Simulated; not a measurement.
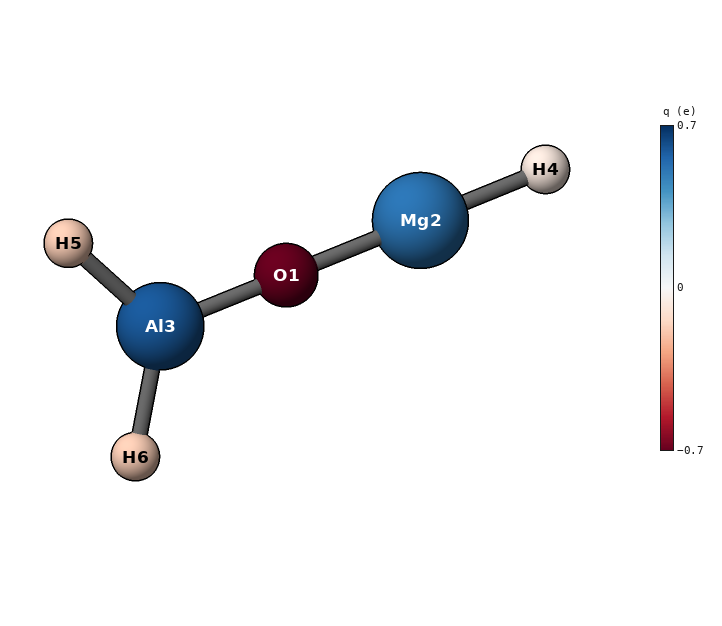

Atoms are coloured by their Mulliken charges. Computed geometry: PBE-D4/def2-SVP optimisation. No frequency run is at hand to confirm it as a minimum. Method: RKS PBE-D4/def2-SVP.

Q: Which atom carries the highest charge (most positive or least negative)?

A: Al3 (0.59 e).

Q: And the lowest?

A: O1 (−0.69 e).

List the Mulliken charges.

```csv
atom,value (e)
O1,−0.69
Mg2,0.51
Al3,0.59
H4,−0.07
H5,−0.17
H6,−0.17
```

Mulliken values depend strongly on the basis set and can even reverse the polarity of a bond.

Time and hardware: the run behind this (6 atoms in its input) took 44 s of wall time on 2 threads of Arm Neoverse V1. The host was shared, and the program was a development build.
